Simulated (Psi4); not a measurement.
## Frequency calculation of BH$_{2}$Cl (part 1 of 3)

System: BH$_{2}$Cl.
Method: HF/cc-pV(T+d)Z, RHF (Psi4 1.11).

The geometry was optimised with hf/cc-pV(T+d)Z.

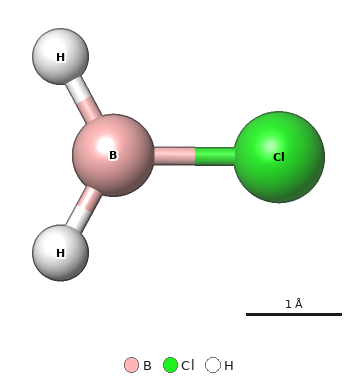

**Figure 1.** The structure (ball-and-stick view, seen on its broad side). Bond lengths as drawn: B–Cl 1.75 Å and B–H 1.18 Å.

**Input file (job.py)**
```python
import psi4

psi4.set_memory('1600 MB')
psi4.set_num_threads(1)
psi4.set_output_file('output.dat', False)

mol = psi4.geometry("""
0 1
B     -0.24190762     0.04697859    -0.15370087
Cl     2.58733364    -0.74920649     1.36706945
H     -2.10088034    -1.03898654     0.43349372
H     -0.19232310     1.64208507    -1.71353373
units au
symmetry c1
""")

psi4.set_options({
    'basis': 'cc-pV(T+d)Z',
    'puream': True,
    'scf_type': 'pk',
    'rotational_symmetry_number': 2,
})

e_tot = psi4.frequency("scf", molecule=mol)
print(f'total energy {e_tot:.8f} hartree = {e_tot * 27.211386:.5f} eV')
for k in ('ZPVE', 'ENTHALPY', 'GIBBS FREE ENERGY'):
    print(f'{k}: {psi4.variable(k):.8f} Eh')
```

Command:
```bash
python job.py
```

**Log**
```
Psi4 1.11 release

gradient() will perform analytic gradient computation.

   => Loading Basis Set <=

    Name: CC-PV(T+D)Z
    Role: ORBITAL
    Keyword: BASIS

         ---------------------------------------------------------
                                   SCF
                              RHF Reference
                        1 Threads,   1525 MiB Core
         ---------------------------------------------------------

  ==> Geometry <==

    Molecular point group: c1
    Full point group: C1

    Geometry (in Bohr), charge = 0, multiplicity = 1:

       Center              X                  Y                   Z               Mass
    ------------   -----------------  -----------------  -----------------  -----------------
         B           -2.023422977530     0.569418315630    -1.087626636579    11.009305360000
         CL           0.805818282470    -0.226766764370     0.433143683421    34.968852682000
         H           -3.882395697530    -0.516546814370    -0.500432046579     1.007825032230
         H           -1.973838457530     2.164524795630    -2.647459496579     1.007825032230

  Running in c1 symmetry.

  Rotational constants: A =      7.73711  B =      0.51728  C =      0.48486 [cm^-1]
  Rotational constants: A = 231952.72598  B =  15507.70181  C =  14535.87444 [MHz]
  Nuclear repulsion =   37.520622146641642

  Charge       = 0
  Multiplicity = 1
  Electrons    = 24
  Nalpha       = 12
  Nbeta        = 12

  ==> Algorithm <==

  SCF Algorithm Type is PK.
  DIIS enabled.
  MOM disabled.
  Fractional occupation disabled.
  Guess Type is SAD.
  Energy threshold   = 1.00e-08
  Density threshold  = 1.00e-08
  Integral threshold = 1.00e-12

  ==> Primary Basis <==

  Basis Set: CC-PV(T+D)Z
    Blend: CC-PV(T+D)Z
    Number of shells: 35
    Number of basis functions: 97
    Number of Cartesian functions: 110
    Spherical Harmonics?: true
    Max angular momentum: 3

  ==> Integral Setup <==

  Using in-core PK algorithm.
   Calculation information:
      Number of atoms:                   4
      Number of AO shells:              35
      Number of primitives:            103
      Number of atomic orbitals:       110
      Number of basis functions:        97

      Integral cutoff                 1.00e-12
      Number of threads:                 1

  Performing in-core PK
  Using 22595762 doubles for integral storage.
  We computed 198399 shell quartets total.
  Whereas there are 198765 unique shell quartets.

  ==> DiskJK: Disk-Based J/K Matrices <==

    J tasked:                  Yes
    K tasked:                  Yes
    wK tasked:                  No
    Memory [MiB]:             1144
    Schwarz Cutoff:          1E-12

  Minimum eigenvalue in the overlap matrix is 2.0136252819E-03.
  Reciprocal condition number of the overlap matrix is 3.8274049990E-04.
    Using symmetric orthogonalization.

  ==> Pre-Iterations <==

  SCF Guess: Superposition of Atomic Densities via on-the-fly atomic UHF (no occupation information).

   -------------------------
    Irrep   Nso     Nmo
   -------------------------
     A         97      97
   -------------------------
    Total      97      97
   -------------------------

  ==> Iterations <==

                        Total Energy        Delta E     RMS |[F,P]|

   @RHF iter SAD:  -484.83885498753011   -4.84839e+02   0.00000e+00
   @RHF iter   1:  -485.38656700806825   -5.47712e-01   1.30263e-03 DIIS/ADIIS
   @RHF iter   2:  -485.39729241298920   -1.07254e-02   3.44543e-04 DIIS/ADIIS
   @RHF iter   3:  -485.39847476961620   -1.18236e-03   1.34464e-04 DIIS/ADIIS
   @RHF iter   4:  -485.39870423750108   -2.29468e-04   3.63217e-05 DIIS
   @RHF iter   5:  -485.39872708681236   -2.28493e-05   1.45512e-05 DIIS
   @RHF iter   6:  -485.39873015780631   -3.07099e-06   3.99059e-06 DIIS
   @RHF iter   7:  -485.39873041637378   -2.58567e-07   8.62661e-07 DIIS
   @RHF iter   8:  -485.39873042616034   -9.78656e-09   1.61772e-07 DIIS
   @RHF iter   9:  -485.39873042649594   -3.35604e-10   3.20045e-08 DIIS
   @RHF iter  10:  -485.39873042651442   -1.84741e-11   6.51048e-09 DIIS
  Energy and wave function converged.

  ==> Post-Iterations <==

    Orbital Energies [Eh]
    ---------------------

    Doubly Occupied:

       1A   -104.837740     2A    -10.564552     3A     -8.031073
       4A     -8.030184     5A     -8.029671     6A     -7.665407
       7A     -1.113790     8A     -0.708855     9A     -0.566133
      10A     -0.541955    11A     -0.485379    12A     -0.440485

    Virtual:

      13A      0.064992    14A      0.172200    15A      0.214389
      16A      0.246812    17A      0.276050    18A      0.279551
      19A      0.312251    20A      0.319635    21A      0.430654
      22A      0.436187    23A      0.465517    24A      0.505016
      25A      0.532040    26A      0.558075    27A      0.616237
      28A      0.653889    29A      0.677157    30A      0.781768
      31A      0.817895    32A      0.835792    33A      0.859802
      34A      0.918754    35A      0.954236    36A      1.101722
      37A      1.151281    38A      1.184151    39A      1.197089
      40A      1.376391    41A      1.472563    42A      1.537850
      43A      1.561102    44A      1.671970    45A      1.719003
      46A      1.839582    47A      1.893902    48A      1.937804
      49A      2.004834    50A      2.024561    51A      2.086479
      52A      2.100339    53A      2.139225    54A      2.153960
      55A      2.166795    56A      2.184701    57A      2.203740
      58A      2.234734    59A      2.281054    60A      2.412726
      61A      2.441515    62A      2.525257    63A      2.571349
      64A      2.578221    65A      2.625069    66A      2.663501
      67A      2.663567    68A      2.764667    69A      2.869803
      70A      2.943436    71A      3.240760    72A      3.377922
      73A      3.402358    74A      3.650212    75A      3.658453
      76A      3.858071    77A      3.899164    78A      3.989310
      79A      4.200419    80A      4.246187    81A      4.257751
      82A      4.412865    83A      4.539916    84A      4.648726
      85A      4.706938    86A      4.728158    87A      4.919907
      88A      4.981583    89A      5.160453    90A      5.549438
      91A      5.632225    92A      8.590413    93A      8.659708
      94A      8.740837    95A      8.841615    96A      8.891911
      97A      9.185775

    Final Occupation by Irrep:
              A
    DOCC [    12 ]
    NA   [    12 ]
    NB   [    12 ]

  @RHF Final Energy:  -485.39873042651442

   => Energetics <=

    Nuclear Repulsion Energy =             37.5206221466416423
    One-Electron Energy =                -743.8082582212188072
    Two-Electron Energy =                 220.8889056480628028
    Total Energy =                       -485.3987304265144189

Computation Completed

Properties will be evaluated at   0.000000,   0.000000,   0.000000 [a0]

Properties computed using the SCF density matrix

 Multipole Moments:

 ------------------------------------------------------------------------------------
     Multipole            Electronic (a.u.)      Nuclear  (a.u.)        Total (a.u.)
 ------------------------------------------------------------------------------------

 L = 1.  Multiply by 2.5417464519 to convert [e a0] to [Debye]
 Dipole X            :          1.9457202           -2.2744382           -0.3287181
 Dipole Y            :         -0.5475233            0.6400346            0.0925113
 Dipole Z            :          1.0458978           -1.2225821           -0.1766843
 Magnitude           :                                                    0.3844883

 ------------------------------------------------------------------------------------

	total time  =          3 seconds =       0.05 minutes

         ------------------------------------------------------------
                                   SCF GRAD
         ------------------------------------------------------------

  ==> Geometry <==

    Molecular point group: c1
    Full point group: C1

    Geometry (in Bohr), charge = 0, multiplicity = 1:

       Center              X                  Y                   Z               Mass
    ------------   -----------------  -----------------  -----------------  -----------------
         B           -2.023422977530     0.569418315630    -1.087626636579    11.009305360000
         CL           0.805818282470    -0.226766764370     0.433143683421    34.968852682000
         H           -3.882395697530    -0.516546814370    -0.500432046579     1.007825032230
         H           -1.973838457530     2.164524795630    -2.647459496579     1.007825032230

  Nuclear repulsion =   37.520622146641642

  ==> Basis Set <==

  Basis Set: CC-PV(T+D)Z
    Blend: CC-PV(T+D)Z
    Number of shells: 35
    Number of basis functions: 97
    Number of Cartesian functions: 110
    Spherical Harmonics?: true
    Max angular momentum: 3

  ==> DirectJKGrad: Integral-Direct SCF Gradients <==

    Gradient:                    1
    J tasked:                  Yes
    K tasked:                  Yes
    wK tasked:                  No
    Integrals threads:           1
    Schwarz Cutoff:          1E-12

  -Total Gradient:
     Atom            X                  Y                   Z
    ------   -----------------  -----------------  -----------------
       1        0.000004947035     0.000000357649     0.000005366554
       2        0.000004854804    -0.000001820615     0.000001983726
       3       -0.000005662672    -0.000000398268    -0.000002759341
       4       -0.000004139165     0.000001861235    -0.000004590942

	total time  =          5 seconds =       0.08 minutes

  Based on options and gradient (rms=3.72E-06), recommend projecting translations and projecting rotations.
hessian() will perform analytic frequency computation.

   => Loading Basis Set <=

    Name: CC-PV(T+D)Z
    Role: ORBITAL
    Keyword: BASIS

         ---------------------------------------------------------
                                   SCF
                              RHF Reference
                        1 Threads,   1525 MiB Core
         ---------------------------------------------------------

  ==> Geometry <==

    Molecular point group: c1
    Full point group: C1

    Geometry (in Bohr), charge = 0, multiplicity = 1:

       Center              X                  Y                   Z               Mass
    ------------   -----------------  -----------------  -----------------  -----------------
         B           -2.023422977530     0.569418315630    -1.087626636579    11.009305360000
         CL           0.805818282470    -0.226766764370     0.433143683421    34.968852682000
         H           -3.882395697530    -0.516546814370    -0.500432046579     1.007825032230
         H           -1.973838457530     2.164524795630    -2.647459496579     1.007825032230

  Running in c1 symmetry.

  Rotational constants: A =      7.73711  B =      0.51728  C =      0.48486 [cm^-1]
  Rotational constants: A = 231952.72598  B =  15507.70181  C =  14535.87444 [MHz]
  Nuclear repulsion =   37.520622146641642

  Charge       = 0
  Multiplicity = 1
  Electrons    = 24
  Nalpha       = 12
  Nbeta        = 12

  ==> Algorithm <==

  SCF Algorithm Type is PK.
  DIIS enabled.
  MOM disabled.
  Fractional occupation disabled.
  Guess Type is SAD.
  Energy threshold   = 1.00e-08
  Density threshold  = 1.00e-08
  Integral threshold = 1.00e-12

  ==> Primary Basis <==

  Basis Set: CC-PV(T+D)Z
    Blend: CC-PV(T+D)Z
    Number of shells: 35
    Number of basis functions: 97
    Number of Cartesian functions: 110
    Spherical Harmonics?: true
    Max angular momentum: 3

  ==> Integral Setup <==

  Using in-core PK algorithm.
   Calculation information:
      Number of atoms:                   4
      Number of AO shells:              35
      Number of primitives:            103
      Number of atomic orbitals:       110
      Number of basis functions:        97

      Integral cutoff                 1.00e-12
      Number of threads:                 1

  Performing in-core PK
  Using 22595762 doubles for integral storage.
  We computed 198399 shell quartets total.
  Whereas there are 198765 unique shell quartets.

  ==> DiskJK: Disk-Based J/K Matrices <==

    J tasked:                  Yes
    K tasked:                  Yes
    wK tasked:                  No
    Memory [MiB]:             1144
    Schwarz Cutoff:          1E-12

  Minimum eigenvalue in the overlap matrix is 2.0136252819E-03.
  Reciprocal condition number of the overlap matrix is 3.8274049990E-04.
    Using symmetric orthogonalization.

  ==> Pre-Iterations <==

  SCF Guess: Superposition of Atomic Densities via on-the-fly atomic UHF (no occupation information).

   -------------------------
    Irrep   Nso     Nmo
   -------------------------
     A         97      97
   -------------------------
    Total      97      97
   -------------------------

  ==> Iterations <==

                        Total Energy        Delta E     RMS |[F,P]|

   @RHF iter SAD:  -484.83885498753011   -4.84839e+02   0.00000e+00
   @RHF iter   1:  -485.38656700806803   -5.47712e-01   1.30263e-03 DIIS/ADIIS
   @RHF iter   2:  -485.39729241298909   -1.07254e-02   3.44543e-04 DIIS/ADIIS
   @RHF iter   3:  -485.39847476961569   -1.18236e-03   1.34464e-04 DIIS/ADIIS
   @RHF iter   4:  -485.39870423750062   -2.29468e-04   3.63217e-05 DIIS
   @RHF iter   5:  -485.39872708681241   -2.28493e-05   1.45512e-05 DIIS
   @RHF iter   6:  -485.39873015780563   -3.07099e-06   3.99059e-06 DIIS
   @RHF iter   7:  -485.39873041637418   -2.58569e-07   8.62661e-07 DIIS
   @RHF iter   8:  -485.39873042615983   -9.78565e-09   1.61772e-07 DIIS
   @RHF iter   9:  -485.39873042649469   -3.34865e-10   3.20045e-08 DIIS
   @RHF iter  10:  -485.39873042651476   -2.00657e-11   6.51048e-09 DIIS
  Energy and wave function converged.

  ==> Post-Iterations <==

    Orbital Energies [Eh]
    ---------------------

    Doubly Occupied:

       1A   -104.837740     2A    -10.564552     3A     -8.031073
       4A     -8.030184     5A     -8.029671     6A     -7.665407
       7A     -1.113790     8A     -0.708855     9A     -0.566133
      10A     -0.541955    11A     -0.485379    12A     -0.440485

    Virtual:

      13A      0.064992    14A      0.172200    15A      0.214389
      16A      0.246812    17A      0.276050    18A      0.279551
      19A      0.312251    20A      0.319635    21A      0.430654
      22A      0.436187    23A      0.465517    24A      0.505016
      25A      0.532040    26A      0.558075    27A      0.616237
      28A      0.653889    29A      0.677157    30A      0.781768
      31A      0.817895    32A      0.835792    33A      0.859802
      34A      0.918754    35A      0.954236    36A      1.101722
      37A      1.151281    38A      1.184151    39A      1.197089
      40A      1.376391    41A      1.472563    42A      1.537850
      43A      1.561102    44A      1.671970    45A      1.719003
      46A      1.839582    47A      1.893902    48A      1.937804
      49A      2.004834    50A      2.024561    51A      2.086479
      52A      2.100339    53A      2.139225    54A      2.153960
      55A      2.166795    56A      2.184701    57A      2.203740
      58A      2.234734    59A      2.281054    60A      2.412726
      61A      2.441515    62A      2.525257    63A      2.571349
      64A      2.578221    65A      2.625069    66A      2.663501
      67A      2.663567    68A      2.764667    69A      2.869803
      70A      2.943436    71A      3.240760    72A      3.377922
      73A      3.402358    74A      3.650212    75A      3.658453
      76A      3.858071    77A      3.899164    78A      3.989310
      79A      4.200419    80A      4.246187    81A      4.257751
      82A      4.412865    83A      4.539916    84A      4.648726
      85A      4.706938    86A      4.728158    87A      4.919907
      88A      4.981583    89A      5.160453    90A      5.549438
      91A      5.632225    92A      8.590413    93A      8.659708
      94A      8.740837    95A      8.841615    96A      8.891911
      97A      9.185775

    Final Occupation by Irrep:
              A
    DOCC [    12 ]
    NA   [    12 ]
    NB   [    12 ]

  @RHF Final Energy:  -485.39873042651476

   => Energetics <=

    Nuclear Repulsion Energy =             37.5206221466416423
    One-Electron Energy =                -743.8082582212197167
    Two-Electron Energy =                 220.8889056480633712
    Total Energy =                       -485.3987304265147600

Computation Completed

Properties will be evaluated at   0.000000,   0.000000,   0.000000 [a0]

Properties computed using the SCF density matrix

 Multipole Moments:

 ------------------------------------------------------------------------------------
     Multipole            Electronic (a.u.)      Nuclear  (a.u.)        Total (a.u.)
 ------------------------------------------------------------------------------------

 L = 1.  Multiply by 2.5417464519 to convert [e a0] to [Debye]
 Dipole X            :          1.9457202           -2.2744382           -0.3287181
 Dipole Y            :         -0.5475233            0.6400346            0.0925113
 Dipole Z            :          1.0458978           -1.2225821           -0.1766843
 Magnitude           :                                                    0.3844883

 ------------------------------------------------------------------------------------

	total time  =          2 seconds =       0.03 minutes

         ------------------------------------------------------------
                                   SCF HESS
         ------------------------------------------------------------

  ==> Geometry <==

    Molecular point group: c1
    Full point group: C1

    Geometry (in Bohr), charge = 0, multiplicity = 1:
```

The Psi4 run behind this (4 atoms in its input) needed 68 s (wall time) on one thread of Intel Xeon 6975P-C (Granite Rapids). The host was shared, so the time is rough.
